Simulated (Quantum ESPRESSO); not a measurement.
# Ag3SF (invented, antiperovskite type): deformation potentials from strained cells

Aim: how do the band edges of Ag3SF (invented, antiperovskite type) move and split under small strains? The cell was relaxed beforehand at this level; its volume lies 53.2 % under that of the starting entry.

Method: DFT PBEsol, scalar-relativistic, plane waves, GBRV ultrasoft pseudopotentials, in Quantum ESPRESSO 7.5.

## 1. Starting point

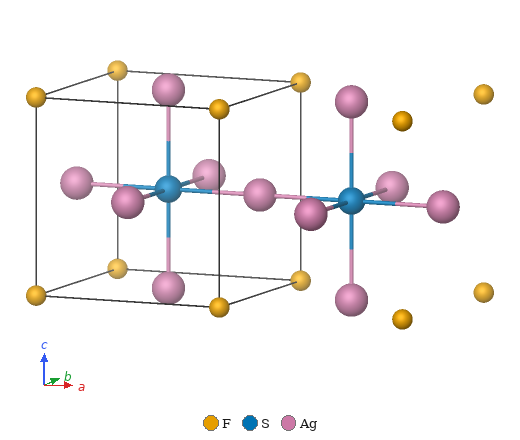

The cell as given, slightly off an axis (fluorine orange, sulfur blue, silver pink). 2×1×1 cells are drawn. Some periodic images of atoms are drawn too.

Structure file:

```cif
data_structure
_symmetry_space_group_name_H-M 'P 1'
_symmetry_Int_Tables_number 1
_cell_length_a 4.6434
_cell_length_b 4.6434
_cell_length_c 4.6434
_cell_angle_alpha 90.000
_cell_angle_beta 90.000
_cell_angle_gamma 90.000
_cell_volume 100.12
loop_
_atom_site_label
_atom_site_type_symbol
_atom_site_fract_x
_atom_site_fract_y
_atom_site_fract_z
_atom_site_occupancy
F1 F 0.00000 0.00000 0.00000 1
S2 S 0.50000 0.50000 0.50000 1
Ag3 Ag 0.50000 0.50000 0.00000 1
Ag4 Ag 0.50000 0.00000 0.50000 1
Ag5 Ag 0.00000 0.50000 0.50000 1
```

## 2. Ground state

The self-consistent density of the unstrained cell, on which its band runs build.

scf.in

```
&control
   calculation = 'scf'
   prefix = 'x'
   outdir = './tmp'
   pseudo_dir = './pseudo'
   tprnfor = .true.
   tstress = .true.
/
&system
   ibrav = 0
   nat = 5
   ntyp = 3
   ecutwfc = 45.0
   ecutrho = 270.0
   occupations = 'smearing'
   smearing = 'mv'
   degauss = 0.02
/
&electrons
   conv_thr = 1.0d-12
   mixing_beta = 0.7
   electron_maxstep = 100
/
ATOMIC_SPECIES
 F      18.9984  F.upf
 S      32.0600  S.upf
 Ag    107.8682  Ag.upf
CELL_PARAMETERS angstrom
     4.643419278    0.000000000    0.000000000
     0.000000000    4.643419278    0.000000000
     0.000000000    0.000000000    4.643419278
ATOMIC_POSITIONS crystal
 F      0.000000000   0.000000000   0.000000000
 S      0.500000000   0.500000000   0.500000000
 Ag     0.500000000   0.500000000   0.000000000
 Ag     0.500000000   0.000000000   0.500000000
 Ag     0.000000000   0.500000000   0.500000000
K_POINTS automatic
 6 6 6 0 0 0
```

Command:

```bash
$ OMP_NUM_THREADS=1 mpirun -n 4 pw.x -nk 4 -in scf.in > scf.out
```

Output:

```text
Program PWSCF v.7.5

     This program is part of the open-source Quantum ESPRESSO suite
     for quantum simulation of materials; please cite
         "P. Giannozzi et al., J. Phys.:Condens. Matter 21 395502 (2009);
         "P. Giannozzi et al., J. Phys.:Condens. Matter 29 465901 (2017);
         "P. Giannozzi et al., J. Chem. Phys. 152 154105 (2020);
     in publications or presentations arising from this work. More details at

[...]
Computing stress (Cartesian axis) and pressure

          total   stress  (Ry/bohr**3)                   (kbar)     P=       -0.02
  -0.00000011   0.00000000   0.00000000           -0.02        0.00        0.00
   0.00000000  -0.00000011   0.00000000            0.00       -0.02        0.00
   0.00000000   0.00000000  -0.00000011            0.00        0.00       -0.02

     Writing all to output data dir ./tmp/x.save/ :
     XML data file, charge density, pseudopotentials, collected wavefunctions

   JOB DONE.
[key lines of the parts left out:]
!    total energy              =    -959.08727437 Ry
the Fermi energy is     9.2201 ev
convergence has been achieved in  17 iterations
```

The job ended after 17 s (4 MPI ranks of AMD EPYC 9R14 (Zen 4), shared host; peak memory 0.14 GiB; 69 s of CPU time).

Numbers from this step:

- free energy: -13049.0471 eV
- energy per atom: -2609.8094 eV
- volume per atom: 20.02 Å³
- pressure: -0.002 GPa
- gap on the ground-state mesh: 1.626 eV

At this level the gap is 1.63 eV on the k-mesh of the self-consistent run, which can miss the band edges.

## 3. Curvature at the band edges

The curvature is taken from levels at small steps around each extremum, in 13 directions and at two step lengths.

bands.in

```
&control
  verbosity = 'high'
   calculation = 'bands'
   prefix = 'x'
   outdir = './tmp'
   pseudo_dir = './pseudo'
/
&system
  nbnd = 46
   ibrav = 0
   nat = 5
   ntyp = 3
   ecutwfc = 45.0
   ecutrho = 270.0
   occupations = 'smearing'
   smearing = 'mv'
   degauss = 0.02
/
&electrons
  diago_full_acc = .true.
  diago_thr_init = 1.0d-9
   conv_thr = 1.0d-12
   mixing_beta = 0.7
   electron_maxstep = 100
/
ATOMIC_SPECIES
 F      18.9984  F.upf
 S      32.0600  S.upf
 Ag    107.8682  Ag.upf
CELL_PARAMETERS angstrom
     4.643419278    0.000000000    0.000000000
     0.000000000    4.643419278    0.000000000
     0.000000000    0.000000000    4.643419278
ATOMIC_POSITIONS crystal
 F      0.000000000   0.000000000   0.000000000
 S      0.500000000   0.500000000   0.500000000
 Ag     0.500000000   0.500000000   0.000000000
 Ag     0.500000000   0.000000000   0.500000000
 Ag     0.000000000   0.500000000   0.500000000
K_POINTS crystal
 212
   0.000000000  0.000000000  0.000000000 1
   0.005912185  0.000000000  0.000000000 1
   0.000000000  0.005912185  0.000000000 1
   0.000000000  0.000000000  0.005912185 1
   0.004180546  0.004180546  0.000000000 1
   0.004180546 -0.004180546  0.000000000 1
   0.004180546  0.000000000  0.004180546 1
   0.004180546  0.000000000 -0.004180546 1
      [... 204 more points cut here ...]
```

Command:

```bash
$ OMP_NUM_THREADS=1 mpirun -n 4 pw.x -nk 4 -in bands.in > bands.out
```

Output:

```text
[banner, memory and clock lines left out]
Program PWSCF v.7.5

     Atomic positions and unit cell read from directory:
     ./tmp/x.save/

     Message from routine setup:
     using ibrav=0 with symmetry is DISCOURAGED, use correct ibrav instead

     G-vector sticks info

     bravais-lattice index     =            0
     lattice parameter (alat)  =       8.7748  a.u.
     unit-cell volume          =     675.6321 (a.u.)^3
     number of atoms/cell      =            5
     number of atomic types    =            3
     number of electrons       =        70.00
[...]
k = 0.0000 0.0059 0.0000 (  3407 PWs)   bands (ev):

[...]
15.9186  18.1006  18.1006  18.1008  19.5420  19.5444

          k = 0.0000 0.0000 0.0059 (  3407 PWs)   bands (ev):

[...]
15.9186  18.1006  18.1006  18.1008  19.5420  19.5444

     [... levels at further points cut ...]
          k = 0.0341-0.5341-0.5341 (  3449 PWs)   bands (ev):

[...]
5.1524   5.1671   5.2798   5.3456   5.5864   6.5930   6.6120   7.2772
     7.5667   8.1083   8.1354  10.6641  10.7934  14.4223  14.4337  14.9987
    14.9996  17.2788  17.4641  18.7066  18.7692  19.9855

     XML data file, pseudopotentials, collected wavefunctions
```

It took 46 s on 4 MPI ranks; peak memory 0.1 GiB.

Numbers from this step:

```yaml
gap: 1.626 eV
least_direct_gap_at_the_extrema: 2.432 eV
```

Principal masses from central differences at 0.008 and 0.03 1/Å; none where several bands meet, where no mass tensor could be fitted or where the gap at the point is too small for a parabola; 0.04 and 0.08 1/Å away from Γ, extrapolated to zero step, since the plane-wave count jumps with k. Band extrema:

```tsv
band	point	k1	k2	k3	valleys in the zone	degeneracy	E - E_VBM (eV)	direct gap there (eV)	m1 (m_e)	m2 (m_e)	m3 (m_e)	DOS mass of one valley (m_e)	conductivity mass (m_e)	non-parabolicity (1/eV)
conduction	Γ	0	0	0	1	1	1.626	2.463	0.394	0.394	0.394	0.394	0.394	-
conduction	X	0	0	-0.5	3	1	2.396	3.089	0.499	0.499	23.1	1.79	0.74	-
conduction	M	0	-0.5	-0.5	3	1	2.432	2.432	0.207	0.207	0.72	0.314	0.272	-
valence	M	0	-0.5	-0.5	3	2	0	2.432	-	-	-	-	-	-
```

The refined gap is 1.626 eV, within a few meV of the value on the ground-state mesh.

## 4. Ground state of the strained cell: uniform, +1 %

Uniform scaling of the cell gives the volume potentials and the stiffness against it.

The cell differs from the one that the last finished run ended in (a 4.643 → 4.690 Å, b 4.643 → 4.690 Å, c 4.643 → 4.690 Å).

scf.in: that of step 2 with these lines changed.

```diff
@@ -19,3 +19,3 @@
 &electrons
-   conv_thr = 1.0d-12
+   conv_thr = 1.0d-10
    mixing_beta = 0.7
@@ -28,5 +28,5 @@
 CELL_PARAMETERS angstrom
-     4.643419278    0.000000000    0.000000000
-     0.000000000    4.643419278    0.000000000
-     0.000000000    0.000000000    4.643419278
+     4.689853471    0.000000000    0.000000000
+     0.000000000    4.689853471    0.000000000
+     0.000000000    0.000000000    4.689853471
 ATOMIC_POSITIONS crystal
@@ -38,2 +38,2 @@
 K_POINTS automatic
- 6 6 6 0 0 0
+ 4 4 4 0 0 0
```

Command:

```bash
$ OMP_NUM_THREADS=1 mpirun -n 4 pw.x -nk 4 -in scf.in > scf.out
```

Output:

```text
[banner, memory and clock lines left out]
Program PWSCF v.7.5

     Message from routine setup:
     using ibrav=0 with symmetry is DISCOURAGED, use correct ibrav instead

     G-vector sticks info

     bravais-lattice index     =            0
     lattice parameter (alat)  =       8.8625  a.u.
     unit-cell volume          =     696.1045 (a.u.)^3
     number of atoms/cell      =            5
     number of atomic types    =            3
[...]
Total force =     0.000000     Total SCF correction =     0.000000

     Computing stress (Cartesian axis) and pressure

          total   stress  (Ry/bohr**3)                   (kbar)     P=      -17.47
  -0.00011879   0.00000000   0.00000000          -17.47        0.00        0.00
   0.00000000  -0.00011879   0.00000000            0.00      -17.47        0.00
   0.00000000   0.00000000  -0.00011879            0.00        0.00      -17.47

     XML data file, charge density, pseudopotentials, collected wavefunctions
[key lines of the parts left out:]
!    total energy              =    -959.08679325 Ry
the Fermi energy is     8.6944 ev
convergence has been achieved in  16 iterations
```

The job ended after 13 s (4 MPI ranks; peak memory 0.17 GiB).

A gap read on the k-mesh alone can miss the band edges.

## 5. Strained cell: uniform, +1 %

The levels at the band extrema in this cell.

bands.in

```
&control
  verbosity = 'high'
   calculation = 'bands'
   prefix = 'x'
   outdir = './tmp'
   pseudo_dir = './pseudo'
/
&system
  nbnd = 43
   ibrav = 0
   nat = 5
   ntyp = 3
   ecutwfc = 45.0
   ecutrho = 270.0
   occupations = 'smearing'
   smearing = 'mv'
   degauss = 0.02
/
&electrons
  diago_full_acc = .true.
  diago_thr_init = 1.0d-9
   conv_thr = 1.0d-10
   mixing_beta = 0.7
   electron_maxstep = 100
/
ATOMIC_SPECIES
 F      18.9984  F.upf
 S      32.0600  S.upf
 Ag    107.8682  Ag.upf
CELL_PARAMETERS angstrom
     4.689853471    0.000000000    0.000000000
     0.000000000    4.689853471    0.000000000
     0.000000000    0.000000000    4.689853471
ATOMIC_POSITIONS crystal
 F      0.000000000   0.000000000   0.000000000
 S      0.500000000   0.500000000   0.500000000
 Ag     0.500000000   0.500000000   0.000000000
 Ag     0.500000000   0.000000000   0.500000000
 Ag     0.000000000   0.500000000   0.500000000
K_POINTS crystal
 4
   0.000000000  0.000000000  0.000000000 1
   0.000000000  0.500000000  0.500000000 1
   0.500000000  0.000000000  0.500000000 1
   0.500000000  0.500000000  0.000000000 1
```

Command:

```bash
$ OMP_NUM_THREADS=1 mpirun -n 4 pw.x -nk 4 -in bands.in > bands.out
```

Output:

```text
[banner, memory and clock lines left out]
Program PWSCF v.7.5

     Atomic positions and unit cell read from directory:
     ./tmp/x.save/

     Message from routine setup:
     using ibrav=0 with symmetry is DISCOURAGED, use correct ibrav instead

     G-vector sticks info

     bravais-lattice index     =            0
     lattice parameter (alat)  =       8.8625  a.u.
     unit-cell volume          =     696.1045 (a.u.)^3
     number of atoms/cell      =            5
     number of atomic types    =            3
     number of electrons       =        70.00
[...]
3.5530   4.0082   4.0082   4.0082   4.1828   4.1828   4.4213   4.4213
[...]
15.3858  17.5451  17.5451

          k = 0.0000 0.5000 0.5000 (  3556 PWs)   bands (ev):

[...]
14.4173  16.8195  17.0707

          k = 0.5000 0.0000 0.5000 (  3556 PWs)   bands (ev):

[...]
14.4173  16.8195  17.0707

          k = 0.5000 0.5000 0.0000 (  3556 PWs)   bands (ev):

[...]
4.8075   4.8075   4.8965   4.9323   5.1936   6.2255   6.2255   6.8133
     7.1945   7.7049   7.7049  10.2026  10.2518  14.0148  14.0148  14.4173
    14.4173  16.8195  17.0707

     XML data file, pseudopotentials, collected wavefunctions
```

The job ended after 3 s (4 MPI ranks; peak memory 0.17 GiB).

From the highest filled level of the list; bands 1 to 35 are filled. Levels at the listed points:

```tsv
k1	k2	k3	band 33 (eV)	band 34 (eV)	band 35 (eV)	band 36 (eV)	band 37 (eV)	band 38 (eV)
0	0	0	-0.7572	-0.7572	-0.7572	1.484	3.657	3.657
0	0.5	0.5	-0.5104	0	0	2.498	2.547	6.31
0.5	0	0.5	-0.5104	0	0	2.498	2.547	6.31
0.5	0.5	0	-0.5104	0	0	2.498	2.547	6.31
```

## 6. Ground state of the strained cell: uniform, -1 %

The same strain reversed: the difference of the two runs gives the linear term.

The cell differs from the one that the last finished run ended in (a 4.690 → 4.597 Å, b 4.690 → 4.597 Å, c 4.690 → 4.597 Å).

scf.in: that of step 4 with these lines changed.

```diff
@@ -28,5 +28,5 @@
 CELL_PARAMETERS angstrom
-     4.689853471    0.000000000    0.000000000
-     0.000000000    4.689853471    0.000000000
-     0.000000000    0.000000000    4.689853471
+     4.596985085    0.000000000    0.000000000
+     0.000000000    4.596985085    0.000000000
+     0.000000000    0.000000000    4.596985085
 ATOMIC_POSITIONS crystal
```

Command:

```bash
$ OMP_NUM_THREADS=1 mpirun -n 4 pw.x -nk 4 -in scf.in > scf.out
```

Output:

```text
[banner, memory and clock lines left out]
Program PWSCF v.7.5

     Message from routine setup:
     using ibrav=0 with symmetry is DISCOURAGED, use correct ibrav instead

     G-vector sticks info

     bravais-lattice index     =            0
     lattice parameter (alat)  =       8.6870  a.u.
     unit-cell volume          =     655.5652 (a.u.)^3
     number of atoms/cell      =            5
     number of atomic types    =            3
[...]
Total force =     0.000000     Total SCF correction =     0.000000

     Computing stress (Cartesian axis) and pressure

          total   stress  (Ry/bohr**3)                   (kbar)     P=       21.47
   0.00014592   0.00000000   0.00000000           21.47        0.00        0.00
   0.00000000   0.00014592   0.00000000            0.00       21.47        0.00
   0.00000000   0.00000000   0.00014592            0.00        0.00       21.47

     XML data file, charge density, pseudopotentials, collected wavefunctions
[key lines of the parts left out:]
!    total energy              =    -959.08488203 Ry
the Fermi energy is     9.7444 ev
convergence has been achieved in  15 iterations
```

Run time: 12 s. Hardware: 4 MPI ranks; peak memory 0.17 GiB.

The run ends at a pressure of 2.15 GPa.

## 7. Strained cell: uniform, -1 %

bands.in: that of step 5 with these lines changed.

```diff
@@ -30,5 +30,5 @@
 CELL_PARAMETERS angstrom
-     4.689853471    0.000000000    0.000000000
-     0.000000000    4.689853471    0.000000000
-     0.000000000    0.000000000    4.689853471
+     4.596985085    0.000000000    0.000000000
+     0.000000000    4.596985085    0.000000000
+     0.000000000    0.000000000    4.596985085
 ATOMIC_POSITIONS crystal
```

Command:

```bash
$ OMP_NUM_THREADS=1 mpirun -n 4 pw.x -nk 4 -in bands.in > bands.out
```

Output:

```text
[banner, memory and clock lines left out]
Program PWSCF v.7.5

     Atomic positions and unit cell read from directory:
     ./tmp/x.save/

     Message from routine setup:
     using ibrav=0 with symmetry is DISCOURAGED, use correct ibrav instead

     G-vector sticks info

     bravais-lattice index     =            0
     lattice parameter (alat)  =       8.6870  a.u.
     unit-cell volume          =     655.5652 (a.u.)^3
     number of atoms/cell      =            5
     number of atomic types    =            3
     number of electrons       =        70.00
[...]
4.1546   4.6876   4.6876   4.6876   4.8630   4.8630   5.1268   5.1268
[...]
16.4739  18.6832  18.6832

          k = 0.0000 0.5000 0.5000 (  3348 PWs)   bands (ev):

[...]
15.4076  17.9169  18.3434

          k = 0.5000 0.0000 0.5000 (  3348 PWs)   bands (ev):

[...]
15.4076  17.9169  18.3434

          k = 0.5000 0.5000 0.0000 (  3348 PWs)   bands (ev):

[...]
5.5381   5.5381   5.6619   5.7089   6.0032   7.0078   7.0078   7.7612
     7.9753   8.6047   8.6047  10.9694  11.2609  15.2095  15.2095  15.4076
    15.4076  17.9169  18.3434

     XML data file, pseudopotentials, collected wavefunctions
```

The job ended after 2.7 s (4 MPI ranks; peak memory 0.17 GiB).

From the highest filled level of the list; bands 1 to 35 are filled. Levels at the listed points:

```tsv
k1	k2	k3	band 33 (eV)	band 34 (eV)	band 35 (eV)	band 36 (eV)	band 37 (eV)	band 38 (eV)
0	0	0	-0.9247	-0.9247	-0.9247	1.782	3.82	3.82
0	0.5	0.5	-0.6294	0	0	2.365	2.656	6.605
0.5	0	0.5	-0.6294	0	0	2.365	2.656	6.605
0.5	0.5	0	-0.6294	0	0	2.365	2.656	6.605
```

## 8. Ground state of the strained cell: along z, +1 %

A stretch along z lowers the symmetry: it can split degenerate edges and shift valleys on the z axis against those on x and y.

The cell differs from the one that the last finished run ended in (a 4.597 → 4.643 Å, b 4.597 → 4.643 Å, c 4.597 → 4.690 Å).

scf.in: that of step 6 with these lines changed.

```diff
@@ -28,5 +28,5 @@
 CELL_PARAMETERS angstrom
-     4.596985085    0.000000000    0.000000000
-     0.000000000    4.596985085    0.000000000
-     0.000000000    0.000000000    4.596985085
+     4.643419278    0.000000000    0.000000000
+     0.000000000    4.643419278    0.000000000
+     0.000000000    0.000000000    4.689853471
 ATOMIC_POSITIONS crystal
```

Command:

```bash
$ OMP_NUM_THREADS=1 mpirun -n 4 pw.x -nk 4 -in scf.in > scf.out
```

Output:

```text
[banner, memory and clock lines left out]
Program PWSCF v.7.5

     Message from routine setup:
     using ibrav=0 with symmetry is DISCOURAGED, use correct ibrav instead

     G-vector sticks info

     bravais-lattice index     =            0
     lattice parameter (alat)  =       8.7748  a.u.
     unit-cell volume          =     682.3885 (a.u.)^3
     number of atoms/cell      =            5
     number of atomic types    =            3
[...]
Total force =     0.000000     Total SCF correction =     0.000000

     Computing stress (Cartesian axis) and pressure

          total   stress  (Ry/bohr**3)                   (kbar)     P=       -5.78
  -0.00001250   0.00000000   0.00000000           -1.84        0.00        0.00
   0.00000000  -0.00001250   0.00000000            0.00       -1.84        0.00
   0.00000000   0.00000000  -0.00009283            0.00        0.00      -13.66

     XML data file, charge density, pseudopotentials, collected wavefunctions
[key lines of the parts left out:]
!    total energy              =    -959.08715939 Ry
the Fermi energy is     9.0332 ev
convergence has been achieved in  16 iterations
```

Run time: 17 s. Hardware: 4 MPI ranks; peak memory 0.17 GiB.

The run ends at a pressure of -0.58 GPa.

## 9. Strained cell: along z, +1 %

bands.in: that of step 7 with these lines changed.

```diff
@@ -30,5 +30,5 @@
 CELL_PARAMETERS angstrom
-     4.596985085    0.000000000    0.000000000
-     0.000000000    4.596985085    0.000000000
-     0.000000000    0.000000000    4.596985085
+     4.643419278    0.000000000    0.000000000
+     0.000000000    4.643419278    0.000000000
+     0.000000000    0.000000000    4.689853471
 ATOMIC_POSITIONS crystal
```

Command:

```bash
$ OMP_NUM_THREADS=1 mpirun -n 4 pw.x -nk 4 -in bands.in > bands.out
```

Output:

```text
[banner, memory and clock lines left out]
Program PWSCF v.7.5

     Atomic positions and unit cell read from directory:
     ./tmp/x.save/

     Message from routine setup:
     using ibrav=0 with symmetry is DISCOURAGED, use correct ibrav instead

     G-vector sticks info

     bravais-lattice index     =            0
     lattice parameter (alat)  =       8.7748  a.u.
     unit-cell volume          =     682.3885 (a.u.)^3
     number of atoms/cell      =            5
     number of atomic types    =            3
     number of electrons       =        70.00
[...]
3.7676   4.2251   4.2282   4.2282   4.3737   4.4304   4.6241   4.6775
[...]
15.7635  17.8855  17.9312

          k = 0.0000 0.5000 0.4950 (  3500 PWs)   bands (ev):

[...]
14.7911  17.1269  17.4862

          k = 0.5000 0.0000 0.4950 (  3500 PWs)   bands (ev):

[...]
14.7911  17.1269  17.4862

          k = 0.5000 0.5000 0.0000 (  3476 PWs)   bands (ev):

[...]
5.0336   5.0422   5.1882   5.2303   5.4406   6.4851   6.4851   7.1508
     7.4435   7.9958   7.9958  10.4135  10.5541  14.4461  14.4461  14.6736
    14.6736  17.2237  17.5322

     XML data file, pseudopotentials, collected wavefunctions
```

Run time: 2.9 s. Hardware: 4 MPI ranks; peak memory 0.17 GiB; 11 s of CPU time.

From the highest filled level of the list; bands 1 to 35 are filled. Levels at the listed points:

```tsv
k1	k2	k3	band 33 (eV)	band 34 (eV)	band 35 (eV)	band 36 (eV)	band 37 (eV)	band 38 (eV)
0	0	0	-0.8252	-0.8236	-0.8236	1.566	3.658	3.738
0	0.5	0.5	-0.5599	-0.0273	0	2.46	2.584	6.334
0.5	0	0.5	-0.5599	-0.0273	0	2.46	2.584	6.334
0.5	0.5	0	-0.566	-0.0137	-0.0137	2.404	2.545	6.437
```

(Continued in part 2 of 2.)

[Launcher and loader lines and one remark on files are left out of these logs.]

[Logs are printed without paths, hosts, clocks, repeated set-up lines and the standing remarks that a program may print on its own settings, such as how far it seeks lower states.]

[Hosts, paths, dates, database ids (printed as entryN), source tags and the programs' standing remarks are cut or masked in the printed files.]
